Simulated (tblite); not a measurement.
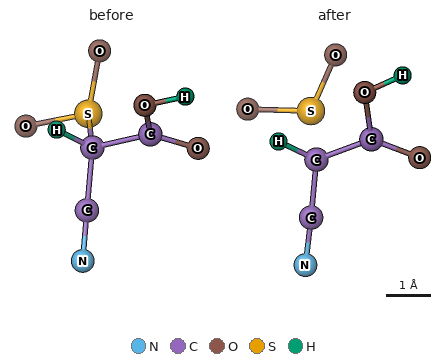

The structure of C$_{3}$H$_{2}$NO$_{4}$S (charge −1) before (left) and after (right) a relaxation, at one scale.

Style: ball-and-stick. Shown from a free direction.

Level of theory: GFN2-xTB geometry optimisation, gas phase (tblite 0.8.0). 

> Summarise the run.

The largest move after the best rigid fit is that of an H atom, 0.61 Å. Largest moves by element: H 0.61 Å, O 0.45 Å, C 0.35 Å, N 0.33 Å, S 0.06 Å. Some distances before and after: C–S 1.855 → 2.194 Å, C–S 2.682 → 2.868 Å, C–S 2.757 → 2.840 Å, C–C 1.507 → 1.440 Å. Among the angles between lasting bonds that change: C–C–C 109.2° → 119.2°, C–O–H 102.1° → 108.2°, N–C–C 174.0° → 178.5°. Groups turn about C–C by about 20°. Over 81 geometry steps the energy falls by 14.4 kcal/mol.

Time and hardware: the GFN2-xTB geometry optimisation behind this (11 atoms in its input) took 0.48 s (wall time) on one thread of Arm Neoverse V1, with a peak memory of 0.18 GiB. The host was shared with other jobs.
